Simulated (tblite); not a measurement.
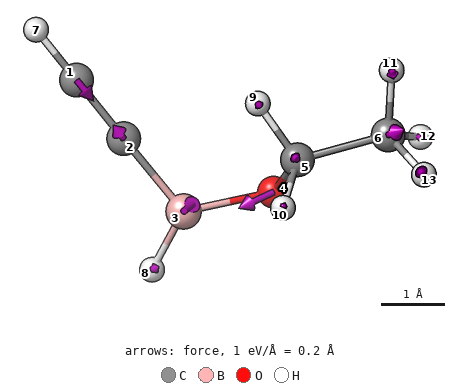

Starting geometry of C4H7BO with the computed forces as purple arrows. The picture is a ball-and-stick view, seen at a tilt.

These are results of GFN2-xTB geometry optimisation, gas phase in tblite, not measurements. 

Is this structure relaxed? If not, where do the atoms go?

It isn't relaxed: the largest force vector, on O4, is 3.49 eV/Å. The final displacements have little in common with the starting forces (cosine between the two patterns 0.25). H12 moves most after the best rigid fit: 1.64 Å. Largest moves by element: H 1.64 Å, O 1.09 Å, C 0.62 Å, B 0.15 Å. Some distances before and after: B3–O4 1.490 → 1.329 Å, C6–H13 1.136 → 1.087 Å, C6–H11 1.121 → 1.087 Å, B3–H8 1.204 → 1.175 Å. Bond angles that change, for instance: B3–O4–C5 102.5° → 124.5°, C2–B3–H8 114.3° → 120.5°, C5–C6–H12 115.8° → 109.8°. Groups turn about O4–C5 by about 90°, C5–C6 by about 55°. After 134 geometry steps the energy has fallen by 128.7 kJ/mol.

Timing: the GFN2-xTB geometry optimisation behind this (13 atoms in its input) took 0.41 s of wall time on one thread of Arm Neoverse V2, with a peak memory of 0.18 GiB. The host was shared with other jobs, which can slow a run.
